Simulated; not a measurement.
# CsPbCl3 (model cell, started as cubic perovskite with Pb in the octahedra): following an unstable mode

Wanted: the energy along a soft mode of CsPbCl3 (model cell, started as cubic perovskite with Pb in the octahedra) and the structure at the end.

Program: an electronic-structure code. Level of theory: DFT PBE, scalar-relativistic, plane waves, PAW; PAW set soft_1. Results are calculated unless marked as measured.

## (1) The structure

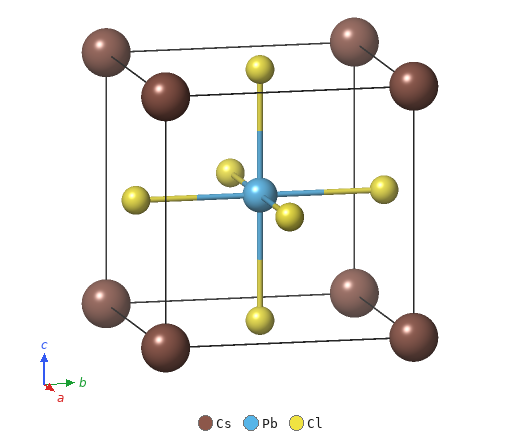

Start, viewed slightly off an axis; caesium brown, lead blue, chlorine yellow. Some periodic images of atoms are drawn too.

## (2) The dispersion

The cell comes from relaxations at this level that are not shown. Stability and thermal properties need the whole zone. Linear response on a 2×2×2 q mesh gives force constants as far as a supercell of that size would, and the tensors from the zone-centre run are typed in so that the long-range dipole term is interpolated apart.

File input.yaml:

```yaml
crystal:
  lattice:
    - [5.7354216158, 0.0, 0.0]
    - [0.0, 5.7354216158, 0.0]
    - [0.0, 0.0, 5.7354216158]
  atoms:
    - { symbol: Cs, position: [0.0, 0.0, 0.0] }
    - { symbol: Pb, position: [0.5, 0.5, 0.5] }
    - { symbol: Cl, position: [0.5, 0.5, 0.0] }
    - { symbol: Cl, position: [0.5, 0.0, 0.5] }
    - { symbol: Cl, position: [0.0, 0.5, 0.5] }
kpoints:
  mp_grid: { grid: [8, 8, 8] }
hamiltonian:
  xc: pbe
  pseudopotentials: { kind: paw, paw: { folder: soft_1 } }
scf:
  occupations: { method: fixed }
output:
  eigenvalues: true
phonons:
  method: dfpt
  qmesh: [2, 2, 2]
  temperatures: { t_max: 1000, t_step: 50 }
  qpath:
    path:
      - [[0.0, 0.0, 0.0], [0.0, 0.5, 0.0], [0.5, 0.5, 0.0], [0.0, 0.0, 0.0], [0.5, 0.5, 0.5], [0.0, 0.5, 0.0]]
      - [[0.5, 0.5, 0.5], [0.5, 0.5, 0.0]]
    npoints: 10
  non_analytic_term:
    high_frequency_dielectric_tensor: [[3.6896, 0.0, 0.0], [0.0, 3.6896, 0.0], [0.0, 0.0, 3.6896]]
    born_effective_charges:
      - { species: Cs, tensor: [[1.3071, 0.0, 0.0], [0.0, 1.3071, 0.0], [0.0, 0.0, 1.3071]] }
      - { species: Pb, tensor: [[3.8629, 0.0, 0.0], [0.0, 3.8629, 0.0], [0.0, 0.0, 3.8629]] }
      - { species: Cl, tensor: [[-0.7444, 0.0, 0.0], [0.0, -0.7444, 0.0], [0.0, 0.0, -3.6812]] }
      - { species: Cl, tensor: [[-0.7444, 0.0, 0.0], [0.0, -3.6812, 0.0], [0.0, 0.0, -0.7444]] }
      - { species: Cl, tensor: [[-3.6812, 0.0, 0.0], [0.0, -0.7444, 0.0], [0.0, 0.0, -0.7444]] }
    source: "zone-centre run at this cell"
```

The run is started by

```sh
$ dft run input.yaml --threads 8 --pin off --max-ram 16384MiB --backend cpu --events-out ev --progress --plain --runs-dir out
```

Numbers of over 12 decimals in the logs are rounded to 6 here.

Output:

```text
Engine: dft, aarch64-unknown-linux-gnu
Pseudopotentials: kind: paw
Pseudopotential: Cs, paw, valence charge 9, recommended cutoff 420 eV (normal), soft_1/Cs.paw
Pseudopotential: Pb, paw, valence charge 14, recommended cutoff 420 eV (normal), soft_1/Pb.paw
Pseudopotential: Cl, paw, valence charge 7, recommended cutoff 420 eV (normal), soft_1/Cl.paw
Functional definition: PBE
  parameter kappa = 0.804
  parameter beta = 0.066725
  exchange = pbe_x(kappa = kappa, mu = beta*pi^2/3)
  correlation = pbe_c(beta = beta)
Crystal: 5 atoms, lattice volume = 188.667 Å³
Basis set: ecut = 420 eV, 3743 PW (Γ), exchange–correlation on 80×80×80 points (8 copies of the dense FFT grid, shifted against one another)
Bands: 27, of which v1, the nominal top of the filled ones, is band 22 counted from 1 (21 counted from 0)
Symmetry: 48 space group operations
k-points: 35 of 512
Non-local potential: Cs, projectors of the file, l = 0: 3, l = 1: 2, l = 2: 2, l = 3: 2
Non-local potential: Pb, projectors of the file, l = 0: 2, l = 1: 2, l = 2: 2, l = 3: 1
Non-local potential: Cl, projectors of the file, l = 0: 2, l = 1: 2, l = 2: 1
PAW form: soft (Blöchl's): semilocal exchange-correlation on the pseudo side does not see the compensation charge
PAW one-centre angular grid: Cs, 194 points (default); XC on 64 Gauss nodes
PAW one-centre angular grid: Pb, 590 points (default); XC on 64 Gauss nodes
PAW one-centre angular grid: Cl, 110 points (default); XC on 64 Gauss nodes
Initial density: superposition of atomic densities (chi_scale 0.1, normalization cell, long waves kept (reshape's long-wave potential 0.01 eV rms))
Initial wavefunctions: pseudopotential atomic-orbital guess
Functional: x = pbe(κ = 0.804, μ = 0.219515), c = pbe(β = 0.066725)
SCF iter   1: F=—  HF=-20826.903782 eV  |F-HF|=—  |Δ(HF+E_count)|=         —  Δρ=2.21e-2  dr2=2.04e0  ethr=3.10e-3  ⟨swp⟩=5.0  Hψ=3973  notcnv=0  defer=68
preconditioner: auto → Resta (q_TF=auto, 2.141 Å⁻¹)  ε∞=2.9  [insulator: Δε(μ)=1.959 eV  Ē_g=12.604 eV  n_scr=26 (ndim 8)  ℏωp=17.5 eV  f_vac=0.021  ε∞_Penn≈2.9]
SCF iter   2: F=—  HF=-20826.227004 eV  |F-HF|=—  |Δ(HF+E_count)|=   6.77e-1  Δρ=1.10e-2  dr2=7.02e-1  ethr=3.10e-3  ⟨swp⟩=2.6  Hψ=1402  notcnv=0  defer=72
SCF iter   3: F=—  HF=-20825.913181 eV  |F-HF|=—  |Δ(HF+E_count)|=   3.14e-1  Δρ=3.28e-3  dr2=3.68e-2  ethr=1.59e-3  ⟨swp⟩=3.8  Hψ=2367  notcnv=0  defer=95
SCF iter   4: F=—  HF=-20825.904984 eV  |F-HF|=—  |Δ(HF+E_count)|=   8.20e-3  Δρ=1.20e-3  dr2=3.98e-3  ethr=8.37e-5  ⟨swp⟩=2.8  Hψ=1730  notcnv=0  defer=99
SCF iter   5: F=—  HF=-20825.905936 eV  |F-HF|=—  |Δ(HF+E_count)|=   9.53e-4  Δρ=2.16e-4  dr2=8.35e-5  ethr=9.06e-6  ⟨swp⟩=3.1  Hψ=1894  notcnv=0  defer=101
SCF iter   6: F=—  HF=-20825.906037 eV  |F-HF|=—  |Δ(HF+E_count)|=   1.01e-4  Δρ=4.75e-5  dr2=5.50e-6  ethr=1.90e-7  ⟨swp⟩=2.0  Hψ=1672  notcnv=0  defer=102
SCF iter   7: F=—  HF=-20825.906041 eV  |F-HF|=—  |Δ(HF+E_count)|=   4.25e-6  Δρ=1.21e-5  dr2=2.50e-7  ethr=1.25e-8  ⟨swp⟩=2.0  Hψ=1648  notcnv=0  defer=95
SCF iter   8: F=—  HF=-20825.906041 eV  |F-HF|=—  |Δ(HF+E_count)|=   7.20e-7  Δρ=2.53e-6  dr2=1.92e-8  ethr=5.68e-10  ⟨swp⟩=2.0  Hψ=1708  notcnv=0  defer=83
SCF iter   9: F=—  HF=-20825.906041 eV  |F-HF|=—  |Δ(HF+E_count)|=   6.34e-9  Δρ=3.31e-7  dr2=1.90e-10  ethr=4.37e-11  ⟨swp⟩=2.0  Hψ=1680  notcnv=0  defer=83
SCF iter  10: F=-20825.906041 eV  HF=-20825.906041 eV  |F-HF|=1.09e-11  |Δ(HF+E_count)|=  5.57e-10  Δρ=5.92e-8  dr2=6.47e-12  ethr=1.00e-12  ⟨swp⟩=14.2  Hψ=7359  notcnv=0
SCF 1 converged in 10 iterations: F = -20825.906041 eV  dr2 = 6.47e-12
  greatest PAW one-centre occupation: 0.983 electrons in one spin orbital (limit 2), on the Pb atom at site 1 (counted from 0), in its partial waves of l = 2
NSCF: frozen V_eff on 35 k-points
NSCF: frozen V_eff on 125 k-points
DFPT response loops at q = (0, 0, 0) (fractional): preconditioner auto → Resta (q_TF=auto, 2.141 Å⁻¹)  ε∞=5.2 (no band partly filled); β = 1.00, the filter's whole step (`scf.mixing.beta` (0.50) is not read by the response loops at its default; to damp them type it under 1.00, their step now; it binds the ground state too); Broyden in place of MSR1
NSCF: frozen V_eff on 250 k-points
DFPT response loops at q = (0, 0, -0.5) (fractional): mixed as the last ones told, above
NSCF: frozen V_eff on 250 k-points
DFPT response loops at q = (0, -0.5, -0.5) (fractional): mixed as the last ones told, above
NSCF: frozen V_eff on 250 k-points
DFPT response loops at q = (-0.5, -0.5, -0.5) (fractional): mixed as the last ones told, above
SCF converged after 10 iterations
Free energy (F): -20825.906041 eV
Harris-Foulkes:  -20825.906041 eV  (|F-HF|=1.09e-11)
Internal energy: -20825.906041 eV  (E = F + TS)
E sigma→0 (E₀):  -20825.906041 eV
Fermi energy:    3.143471 eV
--- Per-component energies (eV) ---
  E_band       = -257.857613
  E_kinetic    = 892.072936
  E_local      = -2687.966094  (includes V_loc(G=0)·N_el)
  E_nonlocal   = 421.484626
  E_hartree    = 1011.125658
  E_xc         = -709.459765
  E_vxc        = -626.651097  (∫ρ·V_xc dr)
  E_paw        = -17427.089374  (= ΣΔE_a)
  E_vpaw       = -279.049516  (= ΣTr[D̂ρ^β])
  E_aug_tail   = 0.000319  (compensation charges beyond the density's cutoff)
  E_ewald      = -2326.074348
  E_smearing   = -0.000000  (= −TS)
  E_closure    = 0.000000  (closes the sum)
  Σ components = -20825.906041   (vs F -20825.906041, Δ=0.00e0)
--- Band table (eV; the first three rows and the last of 35) ---
  k-point 0: bands = [... 18 lower, 1.0305, 1.1073, 1.1073, 1.1073, 6.8208, 7.8958, 7.8958, 8.7736, ... 1 higher]
  k-point 1: bands = [... 18 lower, 1.0177, 1.0940, 1.0940, 1.1024, 6.9546, 7.9847, 7.9960, 8.7417, ... 1 higher]
  k-point 2: bands = [... 18 lower, 0.9848, 1.0637, 1.0637, 1.1538, 7.2311, 7.9039, 8.2592, 8.3225, ... 1 higher]
  k-point 34: bands = [... 18 lower, 1.4047, 1.4047, 1.4047, 3.1435, 5.3627, 5.3627, 5.3627, 8.5749, ... 1 higher]
--- Phonons (Γ-DFPT): 4 representative perturbations + reference (Σ response iterations 15) ---
  ASR residual: 5.794e-5 → 0.000e0 eV/Å²; symmetrization residual: 3.453e-5 eV/Å²
  ASR residual per site (eV/Å²): 5.79e-5 3.43e-5 4.58e-5 4.58e-5 4.58e-5
  Γ frequencies (cm⁻¹): -10.11 -10.11 -10.11 0.00 0.00 0.00 30.78 30.78 30.78 56.73 56.73 56.73 111.45 111.45 111.45
--- Phonons (arbitrary-q DFPT): 4 irreducible q on the 2×2×2 mesh ---
  q = [0.0000, 0.0000, 0.0000] (star 1, of the zone-centre solve; hermiticity 4.04e-5, symmetrization 1.20e-11): -10.11 -10.11 -10.11 -0.00 0.00 0.00 30.78 30.78 30.78 56.73 56.73 56.73 111.45 111.45 111.45
  q = [0.0000, 0.0000, -0.5000] (star 3, 9 solved perturbations in 975 linear systems a pass and spin channel, the states on 125 of 512 k-point pairs; hermiticity 5.17e-6, symmetrization 3.52e-8): 5.23 5.23 17.32 17.32 39.06 41.02 47.62 47.62 49.58 49.58 53.23 107.55 111.12 111.12 230.76
  q = [0.0000, -0.5000, -0.5000] (star 3, 9 solved perturbations in 975 linear systems a pass and spin channel, the states on 125 of 512 k-point pairs; hermiticity 4.47e-6, symmetrization 1.17e-7): -43.24 -5.82 -5.82 12.79 37.09 46.47 46.47 47.03 47.03 90.90 97.29 97.29 110.76 197.80 240.99
  q = [-0.5000, -0.5000, -0.5000] (star 1, 4 solved perturbations in 350 linear systems a pass and spin channel, the states on 125 of 512 k-point pairs; hermiticity 5.17e-7, symmetrization 4.10e-9): -43.75 -43.75 -43.75 11.83 11.83 11.83 84.02 84.02 84.02 91.70 91.70 91.70 197.48 197.48 247.99
  sum rule: each row above includes the acoustic sum rule's correction from the zone centre's row sums; it moved no ω² by more than (0.59 cm⁻¹)²
  mesh force constants: q→R imaginary residual 7.73e-18; ASR residual 5.794e-5 → 0.000e0 eV/Å²; symmetrization residual 2.665e-15 eV/Å²
  interpolated dispersion: 63 rows × 15 modes
  density of states and harmonic sums: on the 12×12×12 q-mesh, interpolated from the force constants of a 2×2×2 supercell (with the dipole–dipole term of supplied tensors)
  largest difference from the sums on the solved wave vectors: F 7.33e-2 eV, S 1.03e-4 and C_V 2.95e-5 eV/K
  zero-point energy: 0.062521 eV/cell   skipped modes (ω ≤ 0): 170, of them read as no rigid motion or as one in doubt: 167 (1.906e0 modes/cell left out, lowest -43.75 cm⁻¹)   left out of the sums: 1.27e-1 of the cell's modes: C_V's classical limit lies that fraction below 3 k_B per atom; for a crystal, a wire or a layer, F and S can be off by more, and a phonons.interpolated_qmesh denser along its periods is the remedy for the sampling
```

Wall time 3.3 min (8 threads of Arm Neoverse V1, shared host); peak memory 2 GiB.

The column dr2 measures how far the density is from self-consistency, as an energy; F and HF (Harris–Foulkes) agree once it is small.

Numbers from this step:

```yaml
gap_on_the_k_mesh: 2.219 eV
volume_per_atom: 37.73 Å³
sum_rule_residual_before_enforcement: 5.79e-5 eV/Å²
lowest_frequency_on_the_path: -43.75 cm⁻¹
point_group: m-3m
highest_frequency_on_the_path_or_at_a_solved_wavevector: 248 cm⁻¹
highest_optical_mode_at_the_zone_centre_no_lo_to_term: 111.5 cm⁻¹
lowest_optical_zone_centre_mode: -10.11 cm⁻¹
lowest_mode_on_the_q_mesh_acoustic_modes_at_gamma_apart: -43.75 cm⁻¹
```

Frequencies (cm⁻¹) solved at each irreducible wavevector; negative means imaginary. Frequencies by wavevector, by row:

```tsv
q in reciprocal lattice units	star	mode 1	mode 2	mode 3	mode 4	mode 13	mode 14	mode 15
0 0 0	1	-10.1	-10.1	-10.1	0	111.5	111.5	111.5
0 0 -0.5	3	5.2	5.2	17.3	17.3	111.1	111.1	230.8
0 -0.5 -0.5	3	-43.2	-5.8	-5.8	12.8	110.8	197.8	241
-0.5 -0.5 -0.5	1	-43.8	-43.8	-43.8	11.8	197.5	197.5	248
```

Interpolated from a 2×2×2 q mesh, with the LO-TO term (at Γ the limit along the path; where Γ stands inside the path, tables give the limit on arrival). Phonon branches along the path, in cm⁻¹:

```tsv
point	branch 1	branch 2	branch 3	branch 4	branch 12	branch 13	branch 14	branch 15
Γ	-10	-10	0	0	64	112	112	215
X	5	5	17	17	108	111	111	231
M	-43	-6	-6	13	97	111	198	241
Γ	-10	-10	0	0	64	112	112	215
R	-44	-44	-44	12	92	198	198	248
X	5	5	17	17	108	111	111	231
jump to R	-44	-44	-44	12	92	198	198	248
M	-43	-6	-6	13	97	111	198	241
```

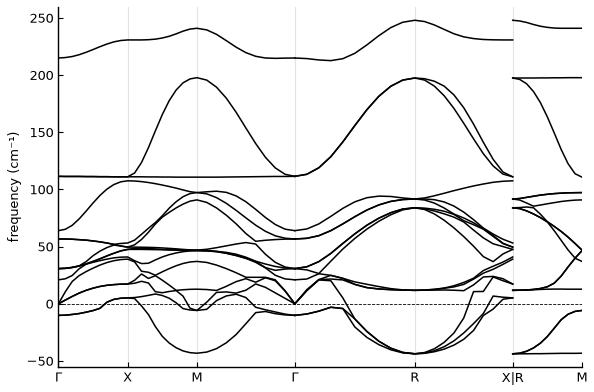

Phonon branches along the path.

Symmetry leaves 4 wavevectors to solve. The lowest mode among them, the acoustic zeros apart, lies at q = (-0.5, -0.5, -0.5) and is imaginary, 43.8i cm⁻¹, so the energy falls along it.

## (3) The mode frozen in, largest atomic shift 0 Å

The mode followed lies at q = (0, -0.5, -0.5) with frequency 43.2i cm⁻¹, one of the unstable modes though not the softest. At small amplitude the distorted cell has space group no. 127 by a symmetry search on the positions. The undistorted cell that holds it gives the zero of energy on the same k mesh.

System of this step: CsPbCl3 (model cell, started as cubic perovskite with Pb in the octahedra). Symmetry: Pm-3m, No. 221, cubic system. Conventional cell: a = 5.735 Å, b = 5.735 Å, c = 5.735 Å, α = 90.00°, β = 90.00°, γ = 90.00°. Nearest to Cs lie 12 Cl at 4.06 Å. Nearest to Pb lie 6 Cl at 2.87 Å. Cl has 2 Pb at 2.87 Å and 4 Cs at 4.06 Å nearest. Cl has 2 Pb at 2.87 Å and 4 Cs at 4.06 Å nearest. Farther neighbours and most contacts between anions are not listed.

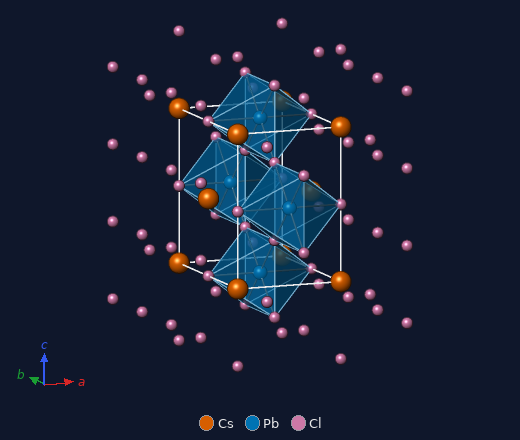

The cell of this step (caesium orange, lead blue, chlorine pink). Some periodic images of atoms are drawn too.

File input.yaml:

```yaml
crystal:
  lattice:
    - [-5.7354216158, 0.0, 0.0]
    - [0.0, -5.7354216158, -5.7354216158]
    - [0.0, -5.7354216158, 5.7354216158]
  atoms:
    - { symbol: Cs, position: [0.0, 0.5, 0.5] }
    - { symbol: Cs, position: [0.0, 0.0, 0.0] }
    - { symbol: Pb, position: [0.5, 0.0, 0.5] }
    - { symbol: Pb, position: [0.5, 0.5, 0.0] }
    - { symbol: Cl, position: [0.5, 0.25, 0.25] }
    - { symbol: Cl, position: [0.5, 0.75, 0.75] }
    - { symbol: Cl, position: [0.5, 0.25, 0.75] }
    - { symbol: Cl, position: [0.5, 0.75, 0.25] }
    - { symbol: Cl, position: [0.0, 0.0, 0.5] }
    - { symbol: Cl, position: [0.0, 0.5, 0.0] }
kpoints:
  mp_grid: { grid: [6, 4, 4] }
hamiltonian:
  xc: pbe
  pseudopotentials: { kind: paw, paw: { folder: soft_1 } }
scf:
  occupations: { method: gaussian, width: 0.02 }
output:
  forces: true
  stress: true
  eigenvalues: true
```

Output:

```text
[...]
Crystal: 10 atoms, lattice volume = 377.334 Å³
Basis set: ecut = 420 eV, 7419 PW (Γ), exchange–correlation on 80×120×120 points (8 copies of the dense FFT grid, shifted against one another)
Bands: 54, of which v1, the nominal top of the filled ones, is band 44 counted from 1 (43 counted from 0)
Symmetry: 32 space group operations
[...]
k-points: 24 of 96
[...]
k-point 0: bands = [... 40 lower, 1.1075, 1.1075, 1.3962, 2.4489, 5.8688, 5.8688, 6.8208, 7.8959, ... 4 higher]
  k-point 1: bands = [... 40 lower, 1.0834, 1.1241, 1.3261, 1.9767, 6.3515, 6.4226, 7.0776, 8.0691, ... 4 higher]
  k-point 2: bands = [... 40 lower, 1.2071, 1.2071, 1.2713, 1.2713, 7.3500, 7.3500, 7.4517, 7.4517, ... 4 higher]
  k-point 23: bands = [... 40 lower, 1.3965, 1.3965, 2.4491, 2.4491, 5.8688, 5.8688, 5.8689, 5.8689, ... 4 higher]
[key lines of the parts left out:]
SCF converged after 8 iterations
Free energy (F): -41651.811339 eV
Fermi energy:    4.252944 eV
P = ⅓ Tr σ = -0.0006 GPa (-0.006 kbar)
```

The job ended after 5.6 s (8 threads; peak memory 1.4 GiB).

Numbers from this step:

- pressure: -5.56e-4 GPa
- energy from the undistorted cell: 0 meV/atom

At this level the gap is 2.22 eV on the k-mesh of the self-consistent run, which can miss the band edges.

## (4) The mode frozen in, largest atomic shift 0.6 Å

The atoms are moved along the unstable eigenvector, the largest shift by 0.6 Å, with the cell fixed.

input.yaml, the sections that differ from step 3:

```yaml
crystal:
  lattice:
    - [-5.7354216158, 0.0, 0.0]
    - [0.0, -5.7354216158, -5.7354216158]
    - [0.0, -5.7354216158, 5.7354216158]
  atoms:
    - { symbol: Cs, position: [0.0, 0.5, 0.5] }
    - { symbol: Cs, position: [0.0, 0.0, 0.0] }
    - { symbol: Pb, position: [0.5, 0.0, 0.5] }
    - { symbol: Pb, position: [0.5, 0.5, 0.0] }
    - { symbol: Cl, position: [0.5, 0.3023065295, 0.3023065295] }
    - { symbol: Cl, position: [0.5, 0.6976934705, 0.6976934705] }
    - { symbol: Cl, position: [0.5, 0.1976934705, 0.8023065295] }
    - { symbol: Cl, position: [0.5, 0.8023065295, 0.1976934705] }
    - { symbol: Cl, position: [0.0, 0.0, 0.5] }
    - { symbol: Cl, position: [0.0, 0.5, 0.0] }
# kpoints, hamiltonian, scf, output: as in step 3
```

Output:

```text
[...]
Crystal: 10 atoms, lattice volume = 377.334 Å³
Basis set: ecut = 420 eV, 7419 PW (Γ), exchange–correlation on 80×120×120 points (8 copies of the dense FFT grid, shifted against one another)
Bands: 54, of which v1, the nominal top of the filled ones, is band 44 counted from 1 (43 counted from 0)
Symmetry: 16 space group operations
[...]
k-points: 24 of 96
[...]
k-point 0: bands = [... 40 lower, 1.1440, 1.1440, 1.2752, 2.1099, 5.7835, 5.7835, 6.9659, 7.9350, ... 4 higher]
  k-point 1: bands = [... 40 lower, 1.0763, 1.1443, 1.3107, 1.7717, 6.1359, 6.2236, 7.2191, 7.9941, ... 4 higher]
  k-point 2: bands = [... 40 lower, 1.0742, 1.0742, 1.3506, 1.3506, 6.9793, 6.9793, 7.1186, 7.1186, ... 4 higher]
  k-point 23: bands = [... 40 lower, 1.2905, 1.2905, 2.2056, 2.2056, 5.6580, 5.6580, 5.7166, 5.7166, ... 4 higher]
[key lines of the parts left out:]
SCF converged after 8 iterations
Free energy (F): -41651.888078 eV
Fermi energy:    4.036739 eV
P = ⅓ Tr σ = -0.3847 GPa (-3.847 kbar)
```

Elapsed: 6.4 s, on 8 threads; peak memory 1.4 GiB.

This step gave:

```yaml
pressure: -0.3847 GPa
gap_on_the_k_mesh: 2.496 eV
energy_from_the_undistorted_cell: -7.674 meV/atom
```

The energy, extrapolated to zero smearing, is -7.67 meV/atom against the undistorted cell.

The run ends at a pressure of -0.38 GPa, with forces up to 0.014 eV/Å.

## (5) Energy along the mode, all amplitudes (two of the runs are shown above)

An imaginary frequency means negative curvature, so the energy should fall and then rise again as anharmonic terms take over.

Numbers from this step:

* depth at the lowest point sampled: 7.674 meV/atom
* largest atomic shift at that point: 0.6 Å

The energy from the parent by largest atomic shift:

```tsv
largest atomic shift (Å)	energy from the parent (meV/atom)
0.000	0
0.040	-0.078
0.080	-0.309
0.140	-0.925
0.220	-2.17
0.320	-4.16
0.450	-6.67
0.600	-7.67
```

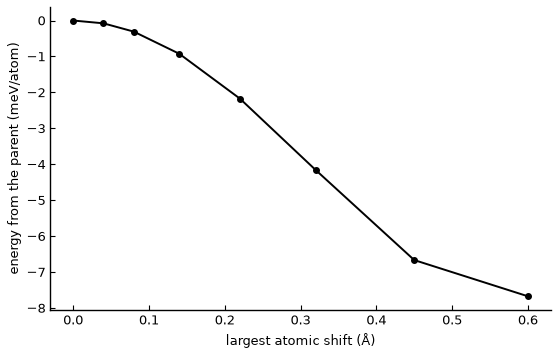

Energy from the parent against largest atomic shift.

Displacement at unit largest shift by atom:

```tsv
atom	x (Å)	y (Å)	z (Å)	size
Cs1	0.00	0.00	0.00	0.00
Cs2	0.00	0.00	0.00	0.00
Pb3	0.00	0.00	0.00	0.00
Pb4	0.00	0.00	0.00	0.00
Cl5	0.00	-1.00	0.00	1.00
Cl6	0.00	1.00	0.00	1.00
Cl7	0.00	0.00	1.00	1.00
Cl8	0.00	0.00	-1.00	1.00
Cl9	0.00	0.00	0.00	0.00
Cl10	0.00	0.00	0.00	0.00
```

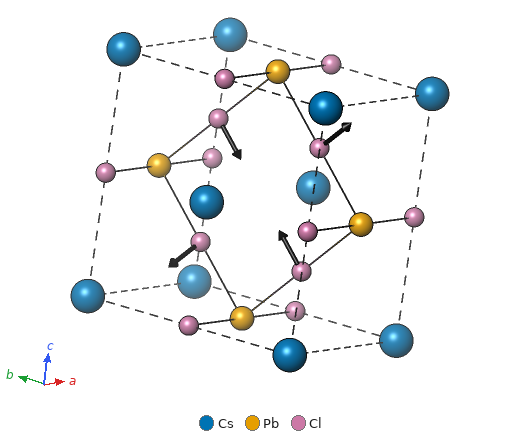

Displacement at unit largest shift as arrows, the longest 1 Å. Some periodic images of atoms are drawn too.

The lowest of the steps tried is the last one, at 0.6 Å, 7.67 meV/atom below the parent; the bottom of the well need not coincide with a step.

(Continued in part 2 of 3.)

[Logs are printed without paths, hosts, clocks, repeated set-up lines and the standing remarks that a program may print on its own settings, such as how far it seeks lower states.]

[Hosts, paths, dates, database ids (printed as entryN), source tags and the programs' standing remarks are cut or masked in the printed files.]
